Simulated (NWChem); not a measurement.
# Single-point calculation, with input and output: BCl (part 1 of 2)

The run: single-point calculation of BCl. Method and program: CCSD(T)/6-311G**, RHF (NWChem 7.3.0).

The geometry comes from this level: PBE0-D4/def2-TZVP.

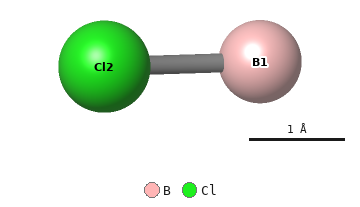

Figure 1. The input geometry (ball-and-stick view, seen at an oblique angle; atoms are numbered from 1 in the order of the input).

### Input
```
start bcl
memory total 2200 mb
charge 0
geometry units angstroms noautosym nocenter noautoz
  B      0.000000     0.000000    -0.069660
  Cl     0.000000     0.000000     1.648190
end
basis spherical bse
  * library 6-311G**
end
scf
  singlet
  rhf
  thresh 1e-08
  maxiter 80
end
ccsd
  freeze core 6
  maxiter 60
end
task ccsd(t) energy
```

Command:
```bash
nwchem bcl.nw > bcl.out
```

### Log
```
Northwest Computational Chemistry Package (NWChem) 7.3.0
             --------------------------------------------------------

           Job information
           ---------------

    nwchem branch   = 7.3.0
    use scalapack   = T
    input           = bcl.nw
    prefix          = bcl.
    data base       = ./bcl.db
    status          = startup
    nproc           =        1

           Memory information
           ------------------

    heap     =     72089596 doubles =      550.0 Mbytes
    stack    =     72089601 doubles =      550.0 Mbytes
    global   =    144179200 doubles =     1100.0 Mbytes (distinct from heap & stack)
    total    =    288358397 doubles =     2200.0 Mbytes
    verify   = yes
    hardfail = no

           Directory information
           ---------------------

  0 permanent = .
  0 scratch   = .

                                NWChem Input Module
                                -------------------

 Scaling coordinates for geometry "geometry" by  1.889725989
 (inverse scale =  0.529177249)

                             Geometry "geometry" -> ""
                             -------------------------

 Output coordinates in angstroms (scale by  1.889725989 to convert to a.u.)

  No.       Tag          Charge          X              Y              Z
 ---- ---------------- ---------- -------------- -------------- --------------
    1 B                    5.0000     0.00000000     0.00000000    -0.06966000
    2 Cl                  17.0000     0.00000000     0.00000000     1.64819000

      Atomic Mass
      -----------

      B                 11.009310
      Cl                34.968850

 Effective nuclear repulsion energy (a.u.)      26.1839311727

            Nuclear Dipole moment (a.u.)
            ----------------------------
        X                 Y               Z
 ---------------- ---------------- ----------------
     0.0000000000     0.0000000000    52.2904755492

            XYZ format geometry
            -------------------
     2
 geometry
 B                     0.00000000     0.00000000    -0.06966000
 Cl                    0.00000000     0.00000000     1.64819000

 ==============================================================================
                                internuclear distances
 ------------------------------------------------------------------------------
       center one      |      center two      | atomic units |  angstroms
 ------------------------------------------------------------------------------
    2 Cl               |   1 B                |     3.24627  |     1.71785
 ------------------------------------------------------------------------------
                         number of included internuclear distances:          1
 ==============================================================================

 Summary of "ao basis" -> "" (spherical)
 ------------------------------------------------------------------------------
       Tag                 Description            Shells   Functions and Types
 ---------------- ------------------------------  ------  ---------------------
 *                          6-311G**                  on all atoms

                      Basis "ao basis" -> "ao basis" (spherical)
                      -----
  [basis functions not shown]

 Summary of "ao basis" -> "ao basis" (spherical)
 ------------------------------------------------------------------------------
       Tag                 Description            Shells   Functions and Types
 ---------------- ------------------------------  ------  ---------------------
 B                          6-311G**                 8       18   4s3p1d
 Cl                         6-311G**                12       26   6s5p1d

                                 NWChem SCF Module
                                 -----------------

  ao basis        = "ao basis"
  functions       =    44
  atoms           =     2
  closed shells   =    11
  open shells     =     0
  charge          =   0.00
  wavefunction    = RHF
  input vectors   = atomic
  output vectors  = ./bcl.movecs
  use symmetry    = F
  symmetry adapt  = F

 Summary of "ao basis" -> "ao basis" (spherical)
 ------------------------------------------------------------------------------
       Tag                 Description            Shells   Functions and Types
 ---------------- ------------------------------  ------  ---------------------
 B                          6-311G**                 8       18   4s3p1d
 Cl                         6-311G**                12       26   6s5p1d

 Forming initial guess at       0.0s

      Superposition of Atomic Density Guess
      -------------------------------------

 Sum of atomic energies:        -484.01008877

      Non-variational initial energy
      ------------------------------

 Total energy =    -484.269659
 1-e energy   =    -719.179455
 2-e energy   =     208.725864
 HOMO         =      -0.264170
 LUMO         =       0.024554

 Starting SCF solution at       0.1s

 ----------------------------------------------
         Quadratically convergent ROHF

 Convergence threshold     :          1.000E-08
 Maximum no. of iterations :           80
 Final Fock-matrix accuracy:          1.000E-10
 ----------------------------------------------

              iter       energy          gnorm     gmax       time
             ----- ------------------- --------- --------- --------
                 1     -484.1180516666  4.48D-01  1.81D-01      0.2
                 2     -484.1376452782  1.35D-01  4.15D-02      0.3
                 3     -484.1403763723  1.20D-02  3.72D-03      0.6
                 4     -484.1404016160  4.46D-05  1.37D-05      0.9
                 5     -484.1404016162  1.15D-09  5.49D-10      1.6

       Final RHF  results
       ------------------

         Total SCF energy =   -484.140401616166
      One-electron energy =   -719.251746220161
      Two-electron energy =    208.927413431323
 Nuclear repulsion energy =     26.183931172672

        Time for solution =      1.5s

             Final eigenvalues
             -----------------

              1
    1 -104.8793
    2  -10.6084
    3   -8.0758
    4   -8.0738
    5   -8.0738
    6   -7.7212
    7   -1.1627
    8   -0.6714
    9   -0.5247
   10   -0.5247
   11   -0.3827
   12    0.0688
   13    0.0688
   14    0.2024
   15    0.3361
   16    0.3867
   17    0.3867
   18    0.4212
   19    0.4745
   20    0.4745
   21    0.4939

                       ROHF Final Molecular Orbital Analysis
                       -------------------------------------

 Vector    2  Occ=2.000000D+00  E=-1.060842D+01
              MO Center=  3.2D-17, -6.4D-17,  1.6D+00, r^2= 6.5D-02
   Bfn.  Coefficient  Atom+Function         Bfn.  Coefficient  Atom+Function
  ----- ------------  ---------------      ----- ------------  ---------------
    22      0.605372  2 Cl s                 21      0.511900  2 Cl s
    20     -0.331490  2 Cl s

 Vector    3  Occ=2.000000D+00  E=-8.075843D+00
              MO Center=  2.6D-16, -2.1D-16,  1.6D+00, r^2= 5.7D-02
   Bfn.  Coefficient  Atom+Function         Bfn.  Coefficient  Atom+Function
  ----- ------------  ---------------      ----- ------------  ---------------
    27      1.230451  2 Cl pz                30      0.327102  2 Cl pz

 Vector    4  Occ=2.000000D+00  E=-8.073802D+00
              MO Center=  8.8D-18,  3.0D-16,  1.6D+00, r^2= 5.7D-02
   Bfn.  Coefficient  Atom+Function         Bfn.  Coefficient  Atom+Function
  ----- ------------  ---------------      ----- ------------  ---------------
    26      1.230710  2 Cl py                29      0.327160  2 Cl py

 Vector    5  Occ=2.000000D+00  E=-8.073802D+00
              MO Center= -3.4D-16,  5.1D-18,  1.6D+00, r^2= 5.7D-02
   Bfn.  Coefficient  Atom+Function         Bfn.  Coefficient  Atom+Function
  ----- ------------  ---------------      ----- ------------  ---------------
    25      1.230710  2 Cl px                28      0.327160  2 Cl px

 Vector    6  Occ=2.000000D+00  E=-7.721216D+00
              MO Center= -3.0D-18, -1.0D-17, -6.9D-02, r^2= 4.0D-02
   Bfn.  Coefficient  Atom+Function         Bfn.  Coefficient  Atom+Function
  ----- ------------  ---------------      ----- ------------  ---------------
     1      0.579192  1 B  s                  2      0.457673  1 B  s

 Vector    7  Occ=2.000000D+00  E=-1.162688D+00
              MO Center= -4.4D-16,  1.7D-17,  1.4D+00, r^2= 8.4D-01
   Bfn.  Coefficient  Atom+Function         Bfn.  Coefficient  Atom+Function
  ----- ------------  ---------------      ----- ------------  ---------------
    23      0.596602  2 Cl s                 24      0.513962  2 Cl s
    22     -0.395872  2 Cl s                 21     -0.197583  2 Cl s

 Vector    8  Occ=2.000000D+00  E=-6.713730D-01
              MO Center= -1.1D-15, -8.9D-16,  1.4D+00, r^2= 1.5D+00
   Bfn.  Coefficient  Atom+Function         Bfn.  Coefficient  Atom+Function
  ----- ------------  ---------------      ----- ------------  ---------------
    36      0.438724  2 Cl pz                 6     -0.362403  1 B  s
    24      0.277711  2 Cl s                 27     -0.273084  2 Cl pz
    33      0.194349  2 Cl pz                23      0.191272  2 Cl s
    39      0.156416  2 Cl pz

 Vector    9  Occ=2.000000D+00  E=-5.246719D-01
              MO Center= -1.5D-15, -8.6D-18,  1.5D+00, r^2= 1.3D+00
   Bfn.  Coefficient  Atom+Function         Bfn.  Coefficient  Atom+Function
  ----- ------------  ---------------      ----- ------------  ---------------
    34      0.555071  2 Cl px                25     -0.308232  2 Cl px
    37      0.283144  2 Cl px                31      0.217802  2 Cl px
    35      0.174588  2 Cl py

 Vector   10  Occ=2.000000D+00  E=-5.246719D-01
              MO Center= -3.5D-16,  5.7D-16,  1.5D+00, r^2= 1.3D+00
   Bfn.  Coefficient  Atom+Function         Bfn.  Coefficient  Atom+Function
  ----- ------------  ---------------      ----- ------------  ---------------
    35      0.555071  2 Cl py                26     -0.308232  2 Cl py
    38      0.283144  2 Cl py                32      0.217802  2 Cl py
    34     -0.174588  2 Cl px

 Vector   11  Occ=2.000000D+00  E=-3.826673D-01
              MO Center=  5.2D-15, -1.4D-15, -3.0D-01, r^2= 1.8D+00
   Bfn.  Coefficient  Atom+Function         Bfn.  Coefficient  Atom+Function
  ----- ------------  ---------------      ----- ------------  ---------------
    10      0.619922  1 B  s                  6      0.386474  1 B  s
    36      0.252073  2 Cl pz                 9     -0.236403  1 B  pz
    39      0.164543  2 Cl pz                 5     -0.153935  1 B  pz
```

Time and hardware: the NWChem run behind this (2 atoms in its input) took 6.9 s on one thread of Intel Xeon 6975P-C (Granite Rapids). The host was shared with other jobs, which can slow a run.
